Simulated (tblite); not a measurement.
```xyz
25
charge 0, multiplicity 1
C     2.4629   -1.1592    0.0302
N     2.3145    0.2764   -0.0423
C     3.5708    0.9611   -0.2218
B     1.0758    0.9148    0.0419
O    -0.0405    0.1770    0.1939
Si   -1.6395   -0.0333    0.2458
C    -2.2247   -0.4985   -1.5108
C    -2.5535    1.5275    0.8573
C    -1.9417   -1.4824    1.4490
H     2.9030   -1.5500   -0.8932
H     3.1148   -1.4371    0.8651
H     1.4838   -1.6067    0.1770
H     4.0502    0.6515   -1.1570
H     4.2554    0.7332    0.6020
H     3.4024    2.0342   -0.2526
H     1.0263    2.0906   -0.0190
H    -3.2988   -0.6505   -1.5446
H    -1.9790    0.2792   -2.2285
H    -1.7542   -1.4160   -1.8534
H    -2.2038    1.8247    1.8424
H    -3.6258    1.3719    0.9245
H    -2.3862    2.3679    0.1894
H    -1.4460   -2.3894    1.1141
H    -1.5760   -1.2601    2.4474
H    -3.0012   -1.7026    1.5312
```

What structure does this define?

The molecule is C₅H₁₆BNOSi. Its SMILES string is `CN(C)BO[Si](C)(C)C`. It has no ring. Among its groups: Si–O bond, B–H bond. Coordination: 5 C tetrahedral; 1 N trigonal planar; 1 B trigonal planar; 1 O bent; 1 Si tetrahedral.

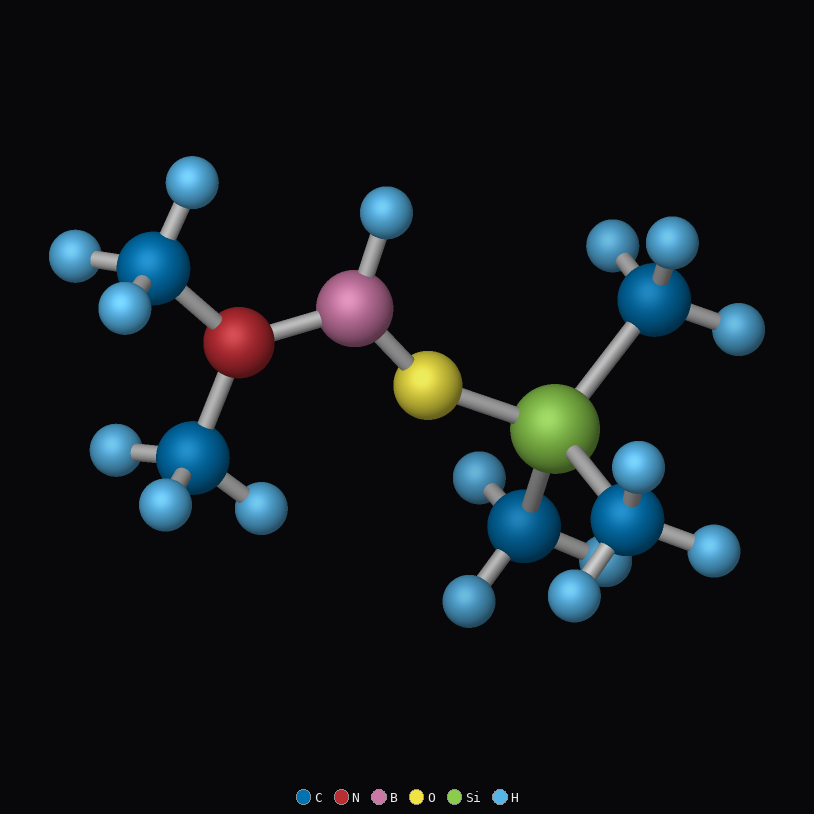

Source: calculation with tblite.

Run time: the GFN2-xTB harmonic vibrations run behind this (25 atoms in its input) took 2.2 s of wall time on one thread of Arm Neoverse N1, with a peak memory of 0.18 GiB. The host was shared, so the time is rough.
